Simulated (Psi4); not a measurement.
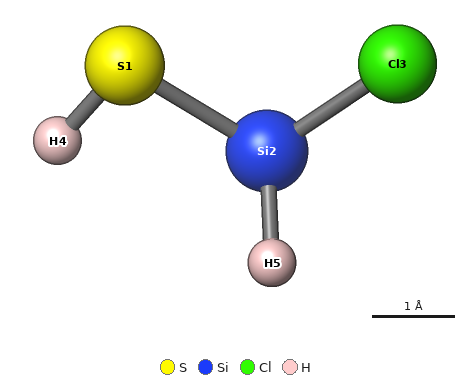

*The structure (ball-and-stick view, seen on its broad side; atoms are numbered from 1 in the order of the input).*

Bond lengths as drawn: Cl–Si 2.05 Å, H–S 1.35 Å, H–Si 1.49 Å and S–Si 2.13 Å.

**Single-point calculation, with input and output: SiH₂SCl**

- system: SiH₂SCl, multiplicity 2
- method: MP2/heavy-aug-cc-pVTZ, UHF (Psi4 1.11)

The geometry comes from this level: PBE0-D4/def2-TZVP.

### The input (job.json)
```
{
  "schema_name": "qcschema_input",
  "schema_version": 1,
  "molecule": {
    "schema_name": "qcschema_molecule",
    "schema_version": 2,
    "symbols": ["S", "Si", "Cl", "H", "H"],
    "geometry": [-2.81474706, 0.27344337, -0.20862576, 1.1971415, 0.16232747, -0.56011482, 2.50218636, 3.45215168, 1.0308456, -3.08592276, -2.03523504, -1.23947137, 2.2956393, -1.99158236, 0.89913169],
    "molecular_charge": 0,
    "molecular_multiplicity": 2,
    "fix_com": true,
    "fix_orientation": true
  },
  "driver": "energy",
  "model": {
    "method": "mp2",
    "basis": "heavy-aug-cc-pVTZ"
  },
  "keywords": {
    "reference": "uhf",
    "scf_type": "df",
    "freeze_core": true,
    "mp2_type": "df",
    "puream": false,
    "scf_initial_accelerator": "ediis",
    "damping_percentage": 20,
    "maxiter": 100
  }
}
```

Hardware: 1 thread of Intel Xeon (Granite Rapids), 64 GiB of memory available, shared host.

Run as:
```bash
psi4 --qcschema job.json -n 1 --memory 1600MB
```

### What the program printed
```
Psi4 1.11 release

   => Loading Basis Set <=

    Name: HEAVY-AUG-CC-PVTZ
    Role: ORBITAL
    Keyword: BASIS

         ---------------------------------------------------------
                                   SCF
                              UHF Reference
                        1 Threads,   1525 MiB Core
         ---------------------------------------------------------

  ==> Geometry <==

    Molecular point group: c1
    Full point group: C1

    Geometry (in Bohr), charge = 0, multiplicity = 2:

       Center              X                  Y                   Z               Mass
    ------------   -----------------  -----------------  -----------------  -----------------
         S           -2.814747060000     0.273443370000    -0.208625760000    31.972071174400
         SI           1.197141500000     0.162327470000    -0.560114820000    27.976926534650
         CL           2.502186360000     3.452151680000     1.030845600000    34.968852682000
         H           -3.085922760000    -2.035235040000    -1.239471370000     1.007825032230
         H            2.295639300000    -1.991582360000     0.899131690000     1.007825032230

  Running in c1 symmetry.

  Rotational constants: A =      0.28979  B =      0.07422  C =      0.06074 [cm^-1]
  Rotational constants: A =   8687.80531  B =   2224.91630  C =   1821.00080 [MHz]
  Nuclear repulsion =  182.303621518564881

  Charge       = 0
  Multiplicity = 2
  Electrons    = 49
  Nalpha       = 25
  Nbeta        = 24

  ==> Algorithm <==

  SCF Algorithm Type is DF.
  DIIS enabled.
  MOM disabled.
  Fractional occupation disabled.
  Guess Type is SAD.
  Energy threshold   = 1.00e-08
  Density threshold  = 1.00e-08
  Integral threshold = 1.00e-12

  ==> Primary Basis <==

  Basis Set: HEAVY-AUG-CC-PVTZ
    Blend: HEAVY-AUG-CC-PVTZ
    Number of shells: 60
    Number of basis functions: 207
    Number of Cartesian functions: 207
    Spherical Harmonics?: false
    Max angular momentum: 3

   => Loading Basis Set <=

    Name: (HEAVY-AUG-CC-PVTZ AUX)
    Role: JKFIT
    Keyword: DF_BASIS_SCF

  ==> Integral Setup <==

  DFHelper Memory: AOs need 0.211 GiB; user supplied 1.118 GiB.
  SCF_SUBTYPE=INCORE selected. In-core MEM_DF algorithm will be used.
  Using in-core AOs.

  ==> MemDFJK: Density-Fitted J/K Matrices <==

    J tasked:                   Yes
    K tasked:                   Yes
    wK tasked:                   No
    Memory [MiB]:              1144
    Algorithm:                 Core
    Schwarz Cutoff:           1E-12
    Mask sparsity (%):       0.4901
    Fitting Condition:        1E-10

   => Auxiliary Basis Set <=

  Basis Set: (HEAVY-AUG-CC-PVTZ AUX)
    Blend: HEAVY-AUG-CC-PVTZ-JKFIT
    Number of shells: 146
    Number of basis functions: 610
    Number of Cartesian functions: 610
    Spherical Harmonics?: false
    Max angular momentum: 4

  Minimum eigenvalue in the overlap matrix is 6.9589339669E-05.
  Reciprocal condition number of the overlap matrix is 5.1730813494E-06.
    Using symmetric orthogonalization.

  ==> Pre-Iterations <==

  SCF Guess: Superposition of Atomic Densities via on-the-fly atomic UHF (no occupation information).

   -------------------------
    Irrep   Nso     Nmo
   -------------------------
     A        207     207
   -------------------------
    Total     207     207
   -------------------------

  ==> Iterations <==

                           Total Energy        Delta E     RMS |[F,P]|

   @DF-UHF iter SAD: -1146.80412236610573   -1.14680e+03   0.00000e+00
   @DF-UHF iter   1: -1147.17398099910224   -3.69859e-01   1.29085e-03 DIIS/EDIIS
   @DF-UHF iter   2: -1147.21709091553112   -4.31099e-02   4.73758e-04 DIIS/EDIIS/DAMP=20%
   @DF-UHF iter   3: -1147.13232342257879    8.47675e-02   1.82246e-04 DIIS/EDIIS/DAMP=20%
   @DF-UHF iter   4: -1147.21673464918854   -8.44112e-02   9.33436e-05 DIIS/DAMP=20%
   @DF-UHF iter   5: -1147.22125810068655   -4.52345e-03   2.33536e-05 DIIS/DAMP=20%
   @DF-UHF iter   6: -1147.22288129781532   -1.62320e-03   1.09798e-05 DIIS/DAMP=20%
   @DF-UHF iter   7: -1147.22698304500773   -4.10175e-03   4.97131e-06 DIIS/DAMP=20%
   @DF-UHF iter   8: -1147.22565351798153    1.32953e-03   2.63172e-06 DIIS/DAMP=20%
   @DF-UHF iter   9: -1147.22584575317705   -1.92235e-04   1.61369e-06 DIIS/DAMP=20%
   @DF-UHF iter  10: -1147.22613611685438   -2.90364e-04   4.28806e-07 DIIS/DAMP=20%
   @DF-UHF iter  11: -1147.22610816278439    2.79541e-05   3.72567e-07 DIIS/DAMP=20%
   @DF-UHF iter  12: -1147.22608993918152    1.82236e-05   2.52033e-07 DIIS/DAMP=20%
   @DF-UHF iter  13: -1147.22608121437793    8.72480e-06   3.42935e-08 DIIS/DAMP=20%
   @DF-UHF iter  14: -1147.22607575594816    5.45843e-06   1.04524e-07 DIIS/DAMP=20%
   @DF-UHF iter  15: -1147.22607845514631   -2.69920e-06   8.48192e-08 DIIS/DAMP=20%
   @DF-UHF iter  16: -1147.22607928357911   -8.28433e-07   3.96943e-08 DIIS/DAMP=20%
   @DF-UHF iter  17: -1147.22607951625287   -2.32674e-07   8.48305e-09 DIIS/DAMP=20%
   @DF-UHF iter  18: -1147.22608011199441   -5.95742e-07   2.87481e-08 DIIS/DAMP=20%
   @DF-UHF iter  19: -1147.22608035037797   -2.38384e-07   1.17854e-08 DIIS/DAMP=20%
   @DF-UHF iter  20: -1147.22608006517635    2.85202e-07   1.22686e-08 DIIS/DAMP=20%
   @DF-UHF iter  21: -1147.22607990190704    1.63269e-07   1.84111e-08 DIIS/DAMP=20%
   @DF-UHF iter  22: -1147.22607990662027   -4.71323e-09   1.76546e-08 DIIS/DAMP=20%
   @DF-UHF iter  23: -1147.22607985275931    5.38610e-08   1.49643e-08 DIIS/DAMP=20%
   @DF-UHF iter  24: -1147.22607982297450    2.97848e-08   9.07489e-09 DIIS/DAMP=20%
   @DF-UHF iter  25: -1147.22607986786556   -4.48911e-08   2.84143e-09 DIIS/DAMP=20%
   @DF-UHF iter  26: -1147.22607991139830   -4.35327e-08   1.16359e-09 DIIS/DAMP=20%
   @DF-UHF iter  27: -1147.22607991155928   -1.60981e-10   8.74670e-10 DIIS/DAMP=20%
  Energy and wave function converged.

  ==> Post-Iterations <==

   @Spin Contamination Metric:   7.757424585E-03
   @S^2 Expected:                7.500000000E-01
   @S^2 Observed:                7.577574246E-01
   @S   Expected:                5.000000000E-01
   @S   Observed:                5.000000000E-01

    Orbital Energies [Eh]
    ---------------------

    Alpha Occupied:

       1A   -104.841235     2A    -91.970133     3A    -68.857330
       4A    -10.566863     5A     -8.974802     6A     -8.034199
       7A     -8.032290     8A     -8.031838     9A     -6.656978
      10A     -6.655339    11A     -6.653929    12A     -6.198981
      13A     -4.309769    14A     -4.301984    15A     -4.300666
      16A     -1.111142    17A     -0.990628    18A     -0.707247
      19A     -0.578403    20A     -0.538555    21A     -0.509893
      22A     -0.493105    23A     -0.459285    24A     -0.417437
      25A     -0.338049

    Alpha Virtual:

      26A      0.036637    27A      0.042506    28A      0.049469
      29A      0.055343    30A      0.084805    31A      0.094090
      32A      0.098085    33A      0.105927    34A      0.115111
      35A      0.123905    36A      0.131627    37A      0.144554
      38A      0.153269    39A      0.156594    40A      0.177213
      41A      0.182961    42A      0.191099    43A      0.215062
      44A      0.220131    45A      0.236760    46A      0.246825
      47A      0.252963    48A      0.257401    49A      0.271418
      50A      0.290369    51A      0.304840    52A      0.318861
      53A      0.333767    54A      0.346216    55A      0.389332
      56A      0.392254    57A      0.402211    58A      0.413368
      59A      0.423842    60A      0.432949    61A      0.474871
      62A      0.484594    63A      0.488906    64A      0.502175
      65A      0.506909    66A      0.516027    67A      0.535552
      68A      0.546752    69A      0.550557    70A      0.556129
      71A      0.577747    72A      0.580559    73A      0.591085
      74A      0.593308    75A      0.600453    76A      0.613186
      77A      0.630427    78A      0.647652    79A      0.662444
      80A      0.697163    81A      0.715022    82A      0.754170
      83A      0.767932    84A      0.794357    85A      0.819775
      86A      0.845672    87A      0.856897    88A      0.865662
      89A      0.908838    90A      0.922520    91A      0.949841
      92A      0.966706    93A      0.983560    94A      0.995154
      95A      1.015319    96A      1.024151    97A      1.038874
      98A      1.050144    99A      1.062967   100A      1.102093
     101A      1.117919   102A      1.158682   103A      1.171843
     104A      1.193301   105A      1.206909   106A      1.215297
     107A      1.240250   108A      1.247514   109A      1.267754
     110A      1.295722   111A      1.299423   112A      1.320814
     113A      1.354680   114A      1.366355   115A      1.390978
     116A      1.394842   117A      1.404423   118A      1.410569
     119A      1.433016   120A      1.451332   121A      1.468454
     122A      1.489040   123A      1.523846   124A      1.558924
     125A      1.578970   126A      1.597048   127A      1.631431
     128A      1.634832   129A      1.667096   130A      1.698721
     131A      1.717891   132A      1.738662   133A      1.768675
     134A      1.807072   135A      1.853382   136A      1.891010
     137A      1.918482   138A      1.952658   139A      2.079597
     140A      2.134675   141A      2.222208   142A      2.265520
     143A      2.330589   144A      2.366707   145A      2.384511
     146A      2.392534   147A      2.445491   148A      2.460594
     149A      2.511925   150A      2.522499   151A      2.547655
     152A      2.555660   153A      2.557668   154A      2.601351
     155A      2.650459   156A      2.693234   157A      2.730584
     158A      2.762976   159A      2.854344   160A      2.918744
     161A      3.091907   162A      3.098957   163A      3.114188
     164A      3.151242   165A      3.198963   166A      3.210955
     167A      3.216547   168A      3.269914   169A      3.295893
     170A      3.346946   171A      3.387722   172A      3.441469
     173A      3.491544   174A      3.612273   175A      3.649327
     176A      3.707799   177A      3.747345   178A      3.957131
     179A      3.999729   180A      4.095359   181A      4.159347
     182A      4.220818   183A      4.305607   184A      4.328985
     185A      4.382024   186A      4.393743   187A      4.446853
     188A      4.468619   189A      4.527036   190A      4.559599
     191A      4.791075   192A      4.962858   193A      4.984922
     194A      5.078315   195A      5.155136   196A      5.208507
     197A      5.372446   198A      5.554529   199A      5.630322
     200A      6.031029   201A      6.107328   202A      6.503591
     203A      7.387861   204A      7.912959   205A      8.528960
     206A      9.458628   207A      9.759983

    Beta Occupied:

       1A   -104.840370     2A    -91.968871     3A    -68.851219
       4A    -10.565932     5A     -8.973419     6A     -8.032458
       7A     -8.031408     8A     -8.030111     9A     -6.654793
      10A     -6.653756    11A     -6.650990    12A     -6.189600
      13A     -4.298100    14A     -4.297340    15A     -4.288551
      16A     -1.103941    17A     -0.981038    18A     -0.670643
      19A     -0.570979    20A     -0.524025    21A     -0.493452
      22A     -0.480731    23A     -0.446193    24A     -0.397571

    Beta Virtual:

      25A      0.018811    26A      0.041896    27A      0.044471
      28A      0.051303    29A      0.064761    30A      0.085774
      31A      0.095993    32A      0.101078    33A      0.107650
      34A      0.129042    35A      0.130203    36A      0.133548
      37A      0.150365    38A      0.155183    39A      0.164131
      40A      0.187180    41A      0.190527    42A      0.192269
      43A      0.217743    44A      0.223976    45A      0.242632
      46A      0.260091    47A      0.263970    48A      0.266092
      49A      0.279103    50A      0.292591    51A      0.309784
      52A      0.331796    53A      0.342760    54A      0.348508
      55A      0.391458    56A      0.402941    57A      0.411347
      58A      0.420434    59A      0.433882    60A      0.435935
      61A      0.479034    62A      0.488699    63A      0.499084
      64A      0.508370    65A      0.512241    66A      0.531350
      67A      0.542002    68A      0.552169    69A      0.555805
      70A      0.567781    71A      0.583540    72A      0.587245
      73A      0.597769    74A      0.602367    75A      0.617879
      76A      0.622298    77A      0.644269    78A      0.655558
      79A      0.668315    80A      0.700995    81A      0.724344
      82A      0.758933    83A      0.773166    84A      0.799075
      85A      0.828830    86A      0.849272    87A      0.863370
      88A      0.873436    89A      0.917293    90A      0.927935
      91A      0.953721    92A      0.971258    93A      0.989311
      94A      0.998153    95A      1.018179    96A      1.034357
      97A      1.044037    98A      1.053631    99A      1.070262
     100A      1.106654   101A      1.120167   102A      1.166873
     103A      1.176104   104A      1.197221   105A      1.212618
     106A      1.221218   107A      1.243582   108A      1.251195
     109A      1.273845   110A      1.300052   111A      1.308843
     112A      1.326950   113A      1.361036   114A      1.371299
     115A      1.398659   116A      1.401105   117A      1.412853
     118A      1.421203   119A      1.439757   120A      1.459334
     121A      1.474543   122A      1.496935   123A      1.536302
     124A      1.566871   125A      1.592446   126A      1.603397
     127A      1.635875   128A      1.650705   129A      1.670923
     130A      1.706905   131A      1.726864   132A      1.750607
     133A      1.775086   134A      1.809594   135A      1.867203
     136A      1.895846   137A      1.926684   138A      1.959230
     139A      2.082304   140A      2.139711   141A      2.231583
     142A      2.270498   143A      2.332825   144A      2.372264
     145A      2.388578   146A      2.394753   147A      2.448541
     148A      2.463406   149A      2.513777   150A      2.525869
     151A      2.550312   152A      2.557755   153A      2.562649
     154A      2.603783   155A      2.653753   156A      2.696553
     157A      2.732397   158A      2.768202   159A      2.855861
     160A      2.921521   161A      3.093797   162A      3.101636
     163A      3.116174   164A      3.153224   165A      3.200548
     166A      3.212802   167A      3.218749   168A      3.270677
     169A      3.298361   170A      3.348480   171A      3.389590
     172A      3.443017   173A      3.493315   174A      3.613132
     175A      3.652626   176A      3.710357   177A      3.751459
     178A      3.963858   179A      4.004666   180A      4.100838
     181A      4.159801   182A      4.221775   183A      4.309020
     184A      4.329346   185A      4.387590   186A      4.401862
     187A      4.450993   188A      4.470893   189A      4.531149
     190A      4.561739   191A      4.797214   192A      4.971063
     193A      4.985916   194A      5.084966   195A      5.161391
     196A      5.209853   197A      5.375259   198A      5.558244
     199A      5.631430   200A      6.032446   201A      6.107823
     202A      6.504708   203A      7.389299   204A      7.915148
     205A      8.530062   206A      9.460932   207A      9.761398

    Final Occupation by Irrep:
              A
    DOCC [    24 ]
    SOCC [     1 ]
    NA   [    25 ]
    NB   [    24 ]

  @DF-UHF Final Energy: -1147.22607991155928

   => Energetics <=

    Nuclear Repulsion Energy =            182.3036215185648814
    One-Electron Energy =               -1950.5338339934664873
    Two-Electron Energy =                 621.0041325633425231
    Total Energy =                      -1147.2260799115592818

  UHF NO Occupations:
  HONO-2 :   23  A 1.9992773
  HONO-1 :   24  A 1.9974249
  HONO-0 :   25  A 1.0000000
  LUNO+0 :   26  A 0.0025751
  LUNO+1 :   27  A 0.0007227
  LUNO+2 :   28  A 0.0002910
  LUNO+3 :   29  A 0.0001272

Computation Completed

Properties will be evaluated at   0.000000,   0.000000,   0.000000 [a0]

Properties computed using the SCF density matrix

 Multipole Moments:

 ------------------------------------------------------------------------------------
     Multipole            Electronic (a.u.)      Nuclear  (a.u.)        Total (a.u.)
 ------------------------------------------------------------------------------------

 L = 1.  Multiply by 2.5417464519 to convert [e a0] to [Debye]
 Dipole X            :        -13.4712907           13.4709127           -0.0003780
 Dipole Y            :        -62.0299809           61.3074397           -0.7225412
 Dipole Z            :         -6.3254781            6.0044159           -0.3210622
 Magnitude           :                                                    0.7906623

 ------------------------------------------------------------------------------------

	total time  =          9 seconds =       0.15 minutes

  //>>>>>>>>>>>>>>>>>>>>>>>>>>>>>>>>>>>//
  //               DFMP2               //
  //<<<<<<<<<<<<<<<<<<<<<<<<<<<<<<<<<<<//

   => Loading Basis Set <=

    Name: (HEAVY-AUG-CC-PVTZ AUX)
    Role: RIFIT
    Keyword: DF_BASIS_MP2

	 --------------------------------------------------------
	                          DF-MP2
	      2nd-Order Density-Fitted Moller-Plesset Theory
	              UMP2 Wavefunction,   1 Threads

	 --------------------------------------------------------

	 --------------------------------------------------------
	                 NBF =   207, NAUX =   643
	 --------------------------------------------------------
	   CLASS    FOCC     OCC    AOCC    AVIR     VIR    FVIR
	   ALPHA      15      25      10     182     182       0
	    BETA      15      24       9     183     183       0
	 --------------------------------------------------------

	-----------------------------------------------------------
	 ==================> DF-MP2 Energies <====================
	-----------------------------------------------------------
	 Reference Energy          =   -1147.2260799115592818 [Eh]
	 Singles Energy            =      -0.0000000000000000 [Eh]
	 Same-Spin Energy          =      -0.1121147886511542 [Eh]
	 Opposite-Spin Energy      =      -0.3638777261516957 [Eh]
	 Correlation Energy        =      -0.4759925148028498 [Eh]
	 Total Energy              =   -1147.7020724263620650 [Eh]
	-----------------------------------------------------------
	 ================> DF-SCS-MP2 Energies <==================
	-----------------------------------------------------------
	 SCS Same-Spin Scale       =       0.3333333333333333 [-]
	 SCS Opposite-Spin Scale   =       1.2000000000000000 [-]
	 SCS Same-Spin Energy      =      -0.0373715962170514 [Eh]
	 SCS Opposite-Spin Energy  =      -0.4366532713820348 [Eh]
	 SCS Correlation Energy    =      -0.4740248675990862 [Eh]
	 SCS Total Energy          =   -1147.7001047791584369 [Eh]
	-----------------------------------------------------------

	total time  =          1 seconds =       0.02 minutes

    Psi4 run time: 0:00:09.29
```

### Summary

| quantity | value |
| --- | --- |
| outcome | converged |
| total energy | −1147.702072 hartree |
| SCF energy | −1147.226080 hartree |
| MP2 energy | −1147.702072 hartree |
| correlation energy | −0.475993 hartree |
| basis functions | 207 |
| ⟨S²⟩ | 0.758 |
| wall time | 10 s |
| peak memory | 0.52 GiB |

### Notes

Settings chosen away from the usual ones: puream set to false; scf_initial_accelerator set to ediis; damping_percentage set to 20.
